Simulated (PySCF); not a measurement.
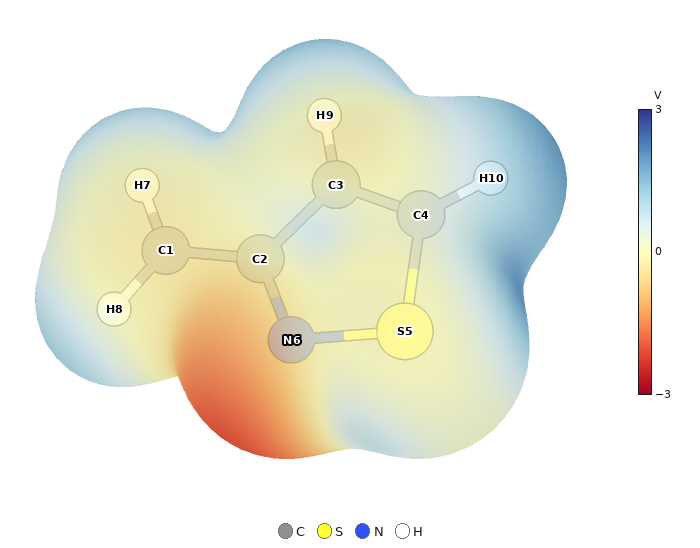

*C₄H₄NS (SMILES [CH2]c1ccsn1) (doublet). The electrostatic potential painted on the density surface at 0.004 e/bohr³, seen at a tilt; red is negative and blue positive.*

Geometry: GFN2-xTB.

Computed with PySCF, UKS B3LYP, pcH-1 on C H N S, non-relativistic, mean-field spin-orbit, GIAO.

| atom | x (Å) | y (Å) | z (Å) |
| --- | --- | --- | --- |
| C | 1.8284 | 0.0188 | 0.0779 |
| C | 0.4876 | -0.2630 | 0.0763 |
| C | -0.5668 | 0.6966 | -0.1789 |
| C | -1.7776 | 0.1123 | -0.1077 |
| S | -1.5803 | -1.5740 | 0.2648 |
| N | 0.0247 | -1.5073 | 0.3244 |
| H | 2.1811 | 1.0133 | -0.1210 |
| H | 2.5457 | -0.7537 | 0.2780 |
| H | -0.3793 | 1.7320 | -0.3942 |
| H | -2.7547 | 0.5298 | -0.2422 |

Q: Where is the surface potential most negative and most positive?

A: The most negative region (about −2.0 V) lies over N6, the most positive (about +2.0 V) over C4, S5 and H10. N6 is a likely acceptor of a hydrogen bond.

Timing: the PySCF run behind this (10 atoms in its input) took 30 s (wall time) on one thread of Arm Neoverse V2, with a peak memory of 0.69 GiB. The host was shared, so the time is rough.
